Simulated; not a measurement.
# I on Mo(100): the work function

The potential energy of an electron, averaged over planes parallel to the surface, for a clean slab of Mo(100) and one with I on its upper face (PBE). Zero is each slab's Fermi level.

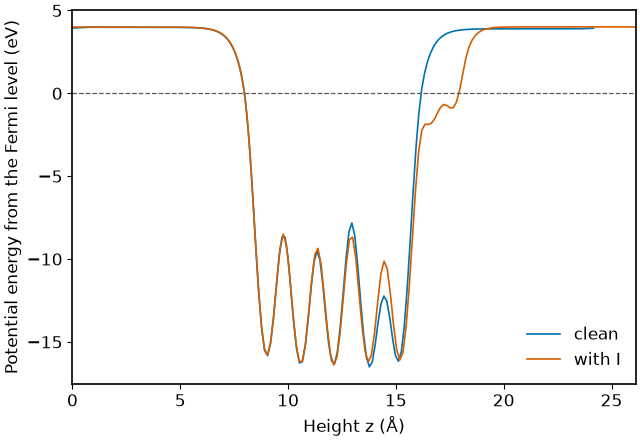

There is one I atom to 19.8 Å² of surface. I raises the work function of the covered face from 3.90 to 4.01 eV; the bare lower face of the same slab stays at 4.00 eV. A rise means that the layer carries a dipole with its negative end outwards, of 0.01 e Å for each adsorbate. The slopes at the cell's edges are the counter-step of the dipole correction.

Unless a measurement is named, the values are calculated.

Measured cost of the runs behind these results (PBE, cutoff 420 eV), all on 4 threads of Arm Neoverse V2, shared host:

| run | formula | atoms | k-mesh | wall time |
| --- | --- | --- | --- | --- |
| relaxation of atoms | Mo | 5 | 10×10×1 | 25 s |
| relaxation of atoms and DOS | Mo10I | 22 | 5×5×1 | 4.1 min |
